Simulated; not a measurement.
# States layer by layer in five layers of Cl-SiSi-Cl chair

The density of states of five layers of Cl-SiSi-Cl chair, projected onto the atoms of each layer (LDA, 18 × 18 k-points in the plane). Symbols along the top name the layers, the dashed line is the valence edge. The brightest or darkest 1 % of values share one colour.

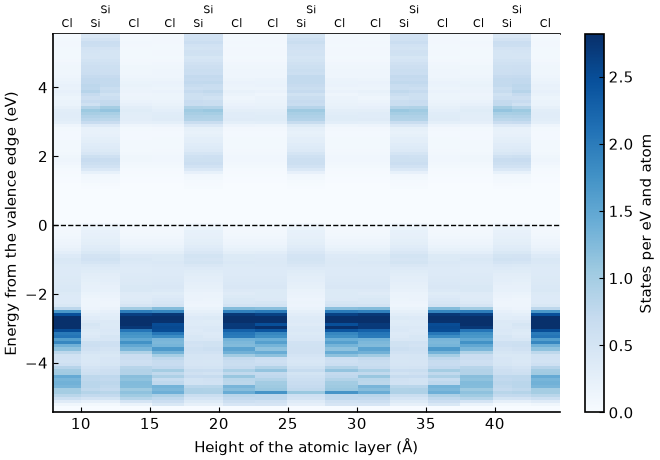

On this mesh of k-points the gap is 0.92 eV, and no layer has states in it. In the top 1 eV of the valence band ten of the Si layers have the most states per atom (0.31 per eV), in the lowest 1 eV of the conduction band ten of the Si layers (0.23). The sheet is a model: the run doesn't tell whether it can be made.

Values given without a source come from calculations.

Cost of the run (SCF, bands and DOS, LDA, SiCl, 20 atoms, k-mesh 18×18×1, cutoff 420 eV): 1.8 min of wall time on 4 threads of AMD EPYC 9R14 (Zen 4), shared host.
